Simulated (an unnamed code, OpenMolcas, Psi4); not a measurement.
## Computed against measured: atomisation enthalpy at 298 K

6 molecules with halogens; the atomisation enthalpy at 298 K in kJ/mol, computed less measured. Shapes, held fixed at every level: PBE0-D4/def2-TZVP. Flexible molecules stand in one conformer, not always the lowest. Thermal terms are harmonic and unscaled (B3LYP/6-31G*, PBE0-D4/def2-TZVP); the spin-orbit lowering of the free atoms is taken from their spectra. Programs: unnamed code, OpenMolcas 26.06, Psi4 1.11. A level may come from different programs for different species; with the same settings they agree closely. Measured values: Active Thermochemical Tables, CRC Handbook of Chemistry and Physics, NIST-JANAF tables.

Levels: A = HF/STO-3G; B = SVWN5/6-31G* (spherical functions); C = BLYP/6-31G* (spherical functions); D = CCSD(T)/6-31G* (spherical functions).

| molecule | from tabulated heats | A | B | C | D |
| --- | --- | --- | --- | --- | --- |
| HCl (hydrogen chloride) | 431 | -118 | +32 | -32 | -75 |
| BBr2Cl (dibromo(chloro)borane) | 1187 | -63 | +238 | -45 | -89 |
| CHBrCl2 (bromodichloromethane) | 1341 | -340 | +286 | -61 | -164 |
| C2H5Br (bromoethane) | 2699 | -156 | +394 | -33 | -248 |
| C3H7Cl (1-chloropropane) | 3930 | -242 | +571 | -54 | -349 |
| C3H7F (SMILES CCCF) | 4042 | -351 | +617 | -19 | -343 |

Question: Which level does best on this set, which worst, and which err to one side?

Answer: 
```
                               level                   kind  mean error  mean absolute error  worst case
                           HF/STO-3G           Hartree–Fock      -211.7                211.7       C3H7F
  SVWN5/6-31G* (spherical functions)                    LDA      +356.3                356.3       C3H7F
   BLYP/6-31G* (spherical functions)                    GGA       -40.7                 40.7     CHBrCl2
CCSD(T)/6-31G* (spherical functions)  coupled cluster or CI      -211.3                211.3      C3H7Cl
```

On this set BLYP/6-31G* (spherical functions) has the smallest mean absolute error and SVWN5/6-31G* (spherical functions) the largest. HF/STO-3G is too low in 6 of 6; SVWN5/6-31G* (spherical functions) is too high in 6 of 6; BLYP/6-31G* (spherical functions) is too low in 6 of 6; CCSD(T)/6-31G* (spherical functions) is too low in 6 of 6. The heats of C3H7Cl (1-chloropropane), C3H7F (1-fluoropropane) come from older tables and can be uncertain by 10 kJ/mol or more. Heats of the atoms come from ATcT where it has them, that of boron, 570 kJ/mol, from recent work. The levels differ in basis as well as in method. The tabulated value of BBr2Cl is in doubt (older tables, estimates, or at odds with other calculations) and kept here. Over the 5 molecules whose values aren't doubted the mean absolute errors are A 241.4; B 380.0; C 39.8; D 235.8. A functional in a double-zeta set wins here by errors that cancel. For SVWN5/6-31G* (spherical functions) and CCSD(T)/6-31G* (spherical functions) the error tends to grow with the atomisation enthalpy. Hartree–Fock lacks correlation and underbinds. Correlated wave functions converge slowly with the basis. Relativity is left out for Br. Outer-core shells of Br are correlated, in sets that cover them unevenly. The set is small.

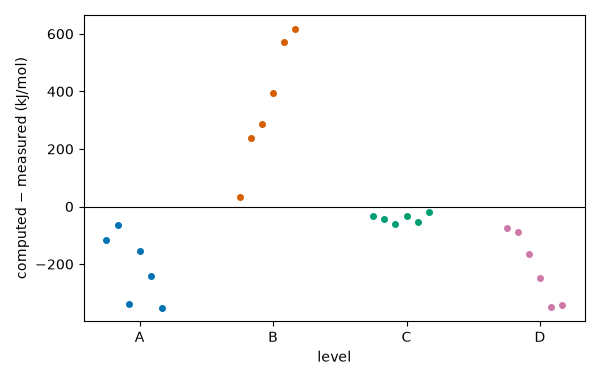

Errors of each level, one point a molecule.

Timing: PBE0-D4/def2-TZVP vibrational analysis in the unnamed code (5 runs, 2 to 11 atoms), 1.5 s to 3.3 min each on 2 to 4 threads. Some hosts were shared, and the unnamed code was a development build.
